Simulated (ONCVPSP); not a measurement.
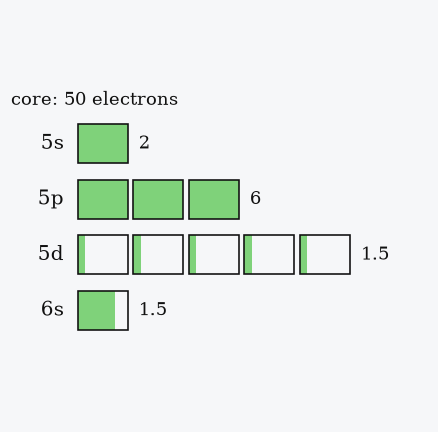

*The valence shells of the reference configuration: a box for each of the 2l + 1 orbitals, shaded by the share of the shell that is filled, with the electron count at the right.*

# Run report: Pm, pseudopotential generation

System: promethium (Pm, Z = 61), core [Kr] 4d10 4f4, reference valence 5s2 5p6 5d1.5 6s1.5, valence charge 11.
Method: ONCV potential, PBEsol, scalar-relativistic, made with ONCVPSP 4.0.1.

### Output (extracts)
```
ONCVPSP  (Optimized Norm-Conservinng Vanderbilt PSeudopotential)
scalar-relativistic version 4.0.1

#   n    l    f        energy (Ha)
    1    0    2.00    -1.6540925E+03
    2    0    2.00    -2.6912560E+02
    2    1    6.00    -2.4038122E+02
    3    0    2.00    -5.8877328E+01
    3    1    6.00    -4.9853435E+01
    3    2   10.00    -3.7478519E+01
    4    0    2.00    -1.1876620E+01
    4    1    6.00    -8.9093801E+00
    4    2   10.00    -4.7176153E+00
    4    3    4.00    -2.4605871E-01
    5    0    2.00    -1.6319916E+00
    5    1    6.00    -9.0338001E-01
    5    2    1.50    -8.7157819E-02
    6    0    1.50    -1.3534731E-01

Reference configufation results
  iterations    29
  all-electron total energy (Ha)   -1.00168572D+04

Begin loop to  construct optimized pseudo wave functions
and semi-local pseudopoentials for all angular momenta

Calculating optimized projector #   1

 for l=   0

    Fraction of norm inside rc  0.946976
    Optimizing pswf for qcut=   5.01 a_B^-1,  ecut=  12.54 Ha
    Residual kinetic energy error=  7.57D-05 Ha

    Energy error per electron        Cutoff
         Ha          eV             Ha
         0.01000     0.27211        7.53
         0.00100     0.02721       10.12
         0.00010     0.00272       12.27
         0.00001     0.00027       51.81

Calculating optimized projector #   2

 for l=   0

    Fraction of norm inside rc  0.058358
    Optimizing pswf for qcut=   5.01 a_B^-1,  ecut=  12.54 Ha
    Residual kinetic energy error=  3.33D-05 Ha

    Energy error per electron        Cutoff
         Ha          eV             Ha
         0.01000     0.27211        5.01
         0.00100     0.02721        8.99
         0.00010     0.00272       11.45
         0.00001     0.00027       18.61

   Wellstate for l =  1  n =  7
     eigenvalue =   1.8966
     asymptotic potential =   2.3966
     half-point radius =  3.7410

Calculating optimized projector #   1

 for l=   1

    Fraction of norm inside rc  0.758136
    Optimizing pswf for qcut=   5.60 a_B^-1,  ecut=  15.69 Ha
    Residual kinetic energy error=  8.48D-05 Ha

    Energy error per electron        Cutoff
         Ha          eV             Ha
         0.01000     0.27211        6.06
         0.00100     0.02721       12.37
         0.00010     0.00272       15.85
         0.00001     0.00027       34.92

Calculating optimized projector #   2

 for l=   1

    Fraction of norm inside rc  0.112033
    Optimizing pswf for qcut=   5.60 a_B^-1,  ecut=  15.69 Ha
    Residual kinetic energy error=  5.05D-04 Ha

    Energy error per electron        Cutoff
         Ha          eV             Ha
         0.01000     0.27211        8.90
         0.00100     0.02721       14.39
         0.00010     0.00272       27.08
         0.00001     0.00027       47.00

   Wellstate for l =  2  n =  7
     eigenvalue =   0.9128
     asymptotic potential =   1.4128
     half-point radius =  6.3692

Calculating optimized projector #   1

 for l=   2

    Fraction of norm inside rc  0.725620
    Optimizing pswf for qcut=   4.50 a_B^-1,  ecut=  10.11 Ha
    Residual kinetic energy error=  7.93D-08 Ha

    Energy error per electron        Cutoff
         Ha          eV             Ha
         0.01000     0.27211        4.54
         0.00100     0.02721        6.18
         0.00010     0.00272        7.37
         0.00001     0.00027        8.37

Calculating optimized projector #   2

 for l=   2

    Fraction of norm inside rc  0.288482
    Optimizing pswf for qcut=   4.50 a_B^-1,  ecut=  10.11 Ha
    Residual kinetic energy error=  1.84D-06 Ha

    Energy error per electron        Cutoff
         Ha          eV             Ha
         0.01000     0.27211        5.34
         0.00100     0.02721        6.94
         0.00010     0.00272        8.25
         0.00001     0.00027        9.30

Construct Vanderbilt / Kleinmman-Bylander projectors

B matrix Hermiticity error, ll=   0
   1   2    1.1131E-04

  Orthonormal projector coefficients  9.5400E+00  1.3000E+00

B matrix Hermiticity error, ll=   1
   1   2   -2.9654E-04

  Orthonormal projector coefficients  8.1244E+00  1.2558E+00

B matrix Hermiticity error, ll=   2
   1   2   -4.3814E-05

  Orthonormal projector coefficients  3.0983E+00 -7.9075E-01

Pseudoatom total energy  -34.730244

Diagnostic tests using Vanderbilt-Kleinman-Bylander pseudopotentials
  1 or more projectors used as specified by nproj input data

   l    rcore       rmatch      e in        delta e   norm test  slope test

   0   2.2584568   2.3270285  -1.6319916   0.0000002   1.0001090   1.0001034
   0   2.2584568   2.3270285  -0.1353473   0.0000012   1.0000259   1.0000229

   1   2.0037899   2.0646293  -0.9033800  -0.0000037   1.0000769   1.0000874
   1   2.0037899   2.0646293   1.8966200   0.0000421   1.0002877   1.0002877

   2   3.5584292   3.6664708  -0.0871578  -0.0000002   1.0000265   1.0000273
   2   3.5584292   3.6664708   0.9128422   0.0000051   1.0000488   1.0000488

 Testing for bound ghosts
   n   l    E NL Schr. Eq   E Basis Diag.   E Cutoff

   1   0       -1.631991       -1.631991     88.14
   2   0       -0.135346       -0.106575     88.14

   2   1       -0.903384       -0.903333     55.49

   3   2       -0.087158       -0.086861     27.21

 Testing for highly-localized positive-energy ghosts
       l    <radius>/rc     E Basis Diag.   E Cutoff

       0        0.191234        0.764088     88.14  WARNING - GHOST(+)

       1        0.785524        6.418031     55.49  WARNING - GHOST(+)

       2        0.929281        3.530383     27.21  WARNING - GHOST(+)

Test configuration 0

   n   l     f        eae           eps        diff
   1   0  2.0000-1654.09252257
   2   0  2.0000 -269.12559609
   2   1  6.0000 -240.38122442
   3   0  2.0000  -58.87732819
   3   1  6.0000  -49.85343513
   3   2 10.0000  -37.47851929
   4   0  2.0000  -11.87662007
   4   1  6.0000   -8.90938012
   4   2 10.0000   -4.71761525
   4   3  4.0000   -0.24605871
   5   0  2.0000   -1.63199165   -1.63199143    2.18D-07
   5   1  6.0000   -0.90338001   -0.90338372   -3.70D-06
   5   2  1.5000   -0.08715782   -0.08715802   -2.00D-07
   6   0  1.5000   -0.13534731   -0.13534608    1.22D-06

    Total energies and differences
      AE_ref= -1.00168572D+04  AE_tst= -1.00168572D+04  dif=  0.00D+00
      PS_ref= -3.47302439D+01  PS_tst= -3.47302439D+01  dif=  7.11D-15
      PSP excitation error= -7.11D-15

Test configuration 1

   n   l     f        eae           eps        diff
   1   0  2.0000-1654.12178487
   2   0  2.0000 -269.15626388
   2   1  6.0000 -240.41184450
   3   0  2.0000  -58.90730892
   3   1  6.0000  -49.88342227
   3   2 10.0000  -37.50867295
   4   0  2.0000  -11.90669831
   4   1  6.0000   -8.93955393
   4   2 10.0000   -4.74801863
   4   3  4.0000   -0.27625008
   5   0  2.0000   -1.66238720   -1.66244600   -5.88D-05
   5   1  6.0000   -0.93161496   -0.93186030   -2.45D-04
   5   2  1.0000   -0.10494887   -0.10498044   -3.16D-05
   6   0  2.0000   -0.14538176   -0.14546242   -8.07D-05

    Total energies and differences
      AE_ref= -1.00168572D+04  AE_tst= -1.00168794D+04  dif= -2.22D-02
      PS_ref= -3.47302439D+01  PS_tst= -3.47524660D+01  dif= -2.22D-02
      PSP excitation error=  4.52D-05

Test configuration 2

   n   l     f        eae           eps        diff
   1   0  2.0000-1654.34945279
   2   0  2.0000 -269.38287829
   2   1  6.0000 -240.63852425
   3   0  2.0000  -59.13363363
   3   1  6.0000  -50.10975424
   3   2 10.0000  -37.73499350
   4   0  2.0000  -12.13305516
   4   1  6.0000   -9.16591750
   4   2 10.0000   -4.97434803
   4   3  4.0000   -0.50230687
   5   0  2.0000   -1.88865249   -1.89039370   -1.74D-03
   5   1  6.0000   -1.15742406   -1.15884024   -1.42D-03
   5   2  1.0000   -0.31509487   -0.31544552   -3.51D-04
   6   0  1.0000   -0.32758561   -0.32769647   -1.11D-04

    Total energies and differences
      AE_ref= -1.00168572D+04  AE_tst= -1.00166445D+04  dif=  2.13D-01
      PS_ref= -3.47302439D+01  PS_tst= -3.45174574D+01  dif=  2.13D-01
      PSP excitation error= -1.19D-04

Test configuration 3

   n   l     f        eae           eps        diff
   1   0  2.0000-1654.61531452
   2   0  2.0000 -269.64715700
   2   1  6.0000 -240.90290838
   3   0  2.0000  -59.39718337
   3   1  6.0000  -50.37331848
   3   2 10.0000  -37.99858389
   4   0  2.0000  -12.39660988
   4   1  6.0000   -9.42949622
   4   2 10.0000   -5.23790083
   4   3  4.0000   -0.76514972
   5   0  2.0000   -2.15157557   -2.15616745   -4.59D-03
   5   1  6.0000   -1.41847828   -1.42187417   -3.40D-03
   5   2  1.0000   -0.55359777   -0.55430095   -7.03D-04

    Total energies and differences
      AE_ref= -1.00168572D+04  AE_tst= -1.00162199D+04  dif=  6.37D-01
      PS_ref= -3.47302439D+01  PS_tst= -3.40928312D+01  dif=  6.37D-01
      PSP excitation error= -1.53D-04

Test configuration 4

   n   l     f        eae           eps        diff
   1   0  2.0000-1654.20917475
   2   0  2.0000 -269.24288834
   2   1  6.0000 -240.49844558
   3   0  2.0000  -58.99381307
   3   1  6.0000  -49.96992275
   3   2 10.0000  -37.59517631
   4   0  2.0000  -11.99346294
   4   1  6.0000   -9.02633648
   4   2 10.0000   -4.83479775
   4   3  4.0000   -0.36276707
   5   0  2.0000   -1.74977266   -1.75203996   -2.27D-03
   5   1  6.0000   -1.01765614   -1.01938206   -1.73D-03
   5   2  1.0000   -0.17237993   -0.17247004   -9.01D-05
   6   1  2.0000   -0.08654566   -0.08659111   -4.55D-05

    Total energies and differences
      AE_ref= -1.00168572D+04  AE_tst= -1.00166779D+04  dif=  1.79D-01
      PS_ref= -3.47302439D+01  PS_tst= -3.45510058D+01  dif=  1.79D-01
      PSP excitation error=  5.35D-05
```

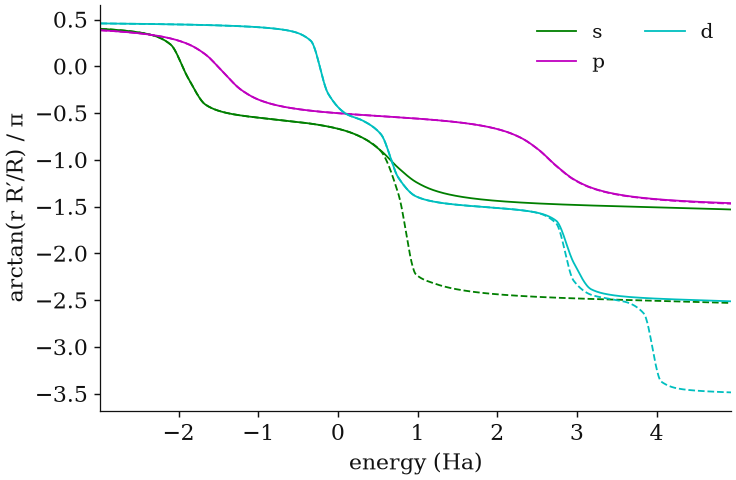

*Unwrapped phase arctan(r R′/R) in units of π against energy, all-electron (solid) and pseudo (dashed); the pseudo phase is matched to the all-electron one at the reference energy. Here R(r) is the radial function. A near-vertical step is a level narrower than the spacing of the points behind the curves. Not drawn: f: not judged.*

- Ghost states: Going away from the reference energies, the phases part by more than π/2 in: s at about 0.8 Ha (above its reference energy, pseudo phase lower, at the flagged ghost); d at about 3.9 Ha (above its reference energy, pseudo phase lower). Such a step is either a state that only one of the two atoms has or an ordinary level shifted in energy. The separate test gives: no bound ghost flagged; GHOST(+) flagged for s at 20.8 eV, p at 174.6 eV, d at 96.1 eV.
- Range over which the phases agree within 0.05 rad: s: up to about 0.6 Ha; p: over the whole range drawn; d: up to about 2.7 Ha.

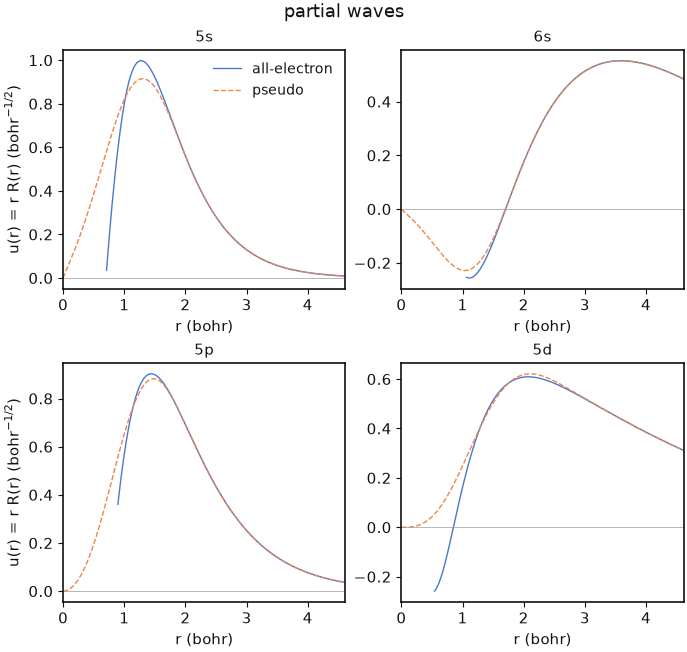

*All-electron valence functions (solid) with their pseudo partners (dashed). The innermost oscillations of some all-electron curves aren't drawn. Reference configuration 5s2 5p6 5d1.5 6s1.5.*

- Matching radii: 5s at 2.25 bohr; 6s at 2.25 bohr; 5p at 2.00 bohr; 5d at 3.55 bohr. The curves merge smoothly, so the plot gives these only roughly.
- Nodes of the pseudo-waves: 5s has no node; 6s has a node at about 1.7 bohr; 5p has no node; 5d has no node. A node in 6s is expected, since a lower shell of the same l is also in the valence and the two must stay orthogonal.

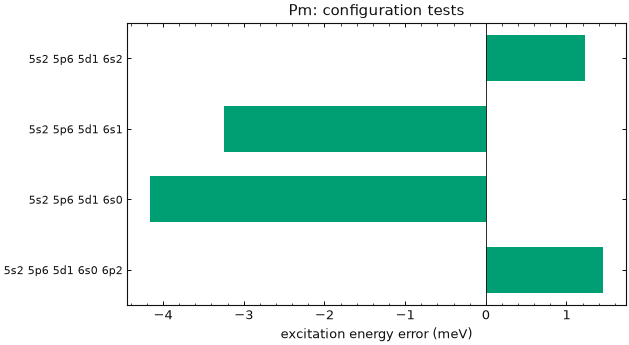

*Errors, all-electron minus pseudo, of the energies of valence configurations relative to the unpolarised reference 5s2 5p6 5d1.5 6s1.5.*

- Worst configuration: 5s2 5p6 5d1 6s0 (charge +2): the error is -4.2 meV on an all-electron energy of +17.34 eV relative to the reference, or 0.024 %.
- Configurations within 10 meV and within 50 meV: 4 and 4 of 4.
- Errors in meV: 5s2 5p6 5d1 6s2: +1.2; 5s2 5p6 5d1 6s1: -3.2; 5s2 5p6 5d1 6s0: -4.2; 5s2 5p6 5d1 6s0 6p2: +1.5.

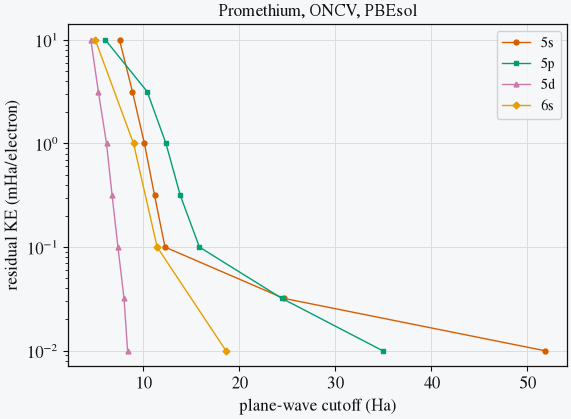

*Residual kinetic energy of the pseudo-waves (the first of each channel, and further valence shells) beyond the plane-wave cutoff, as the generator prints it.*

- Hardest wave at 1 mHa per electron: 5p, with rc = 2.00 bohr and qcut = 5.6 1/bohr. The optimisation minimises, but can't always remove, the kinetic energy above qcut²/2 = 15.7 Ha, and a larger rc would as a rule soften the wave at some cost in transferability.
- Cutoffs for 1 mHa per electron: 5p: 12 Ha; 5s: 10 Ha; 6s: 9.0 Ha; 5d: 6.2 Ha.
- Cutoffs for the occupied states: 12 Ha for 1 mHa and 16 Ha for 0.1 mHa per electron. The first is set by 5p.

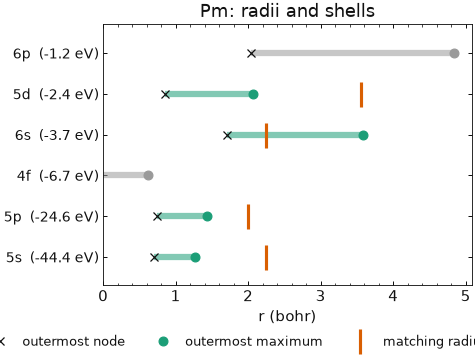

*Outer shells of the all-electron reference atom: each bar runs from the outermost node (or the nucleus) to the outermost maximum of u(r); the tick is the radius chosen for the pseudo-wave. Shells without a tick have no pseudo-wave of their own. Levels, nodes and maxima are from ld1.x, scalar-relativistic.*

- Radii against the shells: 5s: 2.25 bohr, outside the maximum; 5p: 2.00 bohr, outside the maximum; 6s: 2.25 bohr, between node and maximum; 5d: 3.55 bohr, outside the maximum.

### Input file
```
# ATOM AND REFERENCE CONFIGURATION
# atsym  z   nc   nv     iexc    psfile
  Pm 61.00   10    4  -116133      upf
#
#   n    l    f
    1    0    2.00
    2    0    2.00
    2    1    6.00
    3    0    2.00
    3    1    6.00
    3    2   10.00
    4    0    2.00
    4    1    6.00
    4    2   10.00
    4    3    4.00
    5    0    2.00
    5    1    6.00
    5    2    1.50
    6    0    1.50
#
# PSEUDOPOTENTIAL AND OPTIMIZATION
# lmax
    2
#
#   l,   rc,      ep,       ncon, nbas, qcut
    0    2.25    0.00    5   10    5.00
    1    2.00    0.00    4    7    5.60
    2    3.55    0.00    4    8    4.50
#
# LOCAL POTENTIAL
# lloc, lpopt,  rc(5),   dvloc0
    4    5    1.40   -1.00
#
# VANDERBILT-KLEINMAN-BYLANDER PROJECTORs
# l, nproj, debl
    0    2    1.30
    1    2    2.80
    2    2    1.00
#
# MODEL CORE CHARGE
# icmod, fcfact, rcfact
    0    0.00    0.00
#
# LOG DERIVATIVE ANALYSIS
# epsh1, epsh2, depsh
   -3.00    5.00    0.02
#
# OUTPUT GRID
# rlmax, drl
    6.00    0.01
#
# TEST CONFIGURATIONS
# ncnf
    4
# nvcnf
#   n    l    f
    4
    5    0    2.00
    5    1    6.00
    5    2    1.00
    6    0    2.00
#
    4
    5    0    2.00
    5    1    6.00
    5    2    1.00
    6    0    1.00
#
    4
    5    0    2.00
    5    1    6.00
    5    2    1.00
    6    0    0.00
#
    5
    5    0    2.00
    5    1    6.00
    5    2    1.00
    6    0    0.00
    6    1    2.00
#
```

Launched with:
```bash
oncvpsp.x < Pm.dat > Pm.out
```

### Summary

- outcome: generated, with a spurious state above the valence levels
- cutoffs needed: 12 Ha and 16 Ha (the cutoffs at which the residual kinetic energy of the hardest occupied pseudo-wave falls to 1 and 0.1 mHa per electron)
- ghost test: no bound ghost flagged; GHOST(+) flagged for s at 20.8 eV, p at 174.6 eV, d at 96.1 eV
- largest excitation error: -4.2 meV (all-electron minus pseudo) for 5s2 5p6 5d1 6s0, out of 4 test configurations
- clearest signs, in the scattering phases, of states that the all-electron atom lacks: s near 0.8 Ha
- range over which the phases arctan(r R′/R) at the test radius agree within 0.05 rad (a looser test near the poles than one of phase shifts): s: up to about 0.6 Ha; p: over the whole range computed; d: up to about 2.7 Ha; f: not judged, local potential alone
- hardware: 1 CPU thread, shared host
- wall time: 4.2 s

### Notes

The scattering phases show an s state near 0.8 Ha, 0.9 Ha above the channel's reference energy, that the all-electron atom lacks, which is too close to the valence region for the potential to be used. The scattering phases part by more than π/2 and stay apart in d from about 3.9 Ha: a level there is either far displaced or one that only the pseudo-atom has. The open f shell is frozen into the core, so the potential fits one valence alone and carries no f magnetism.
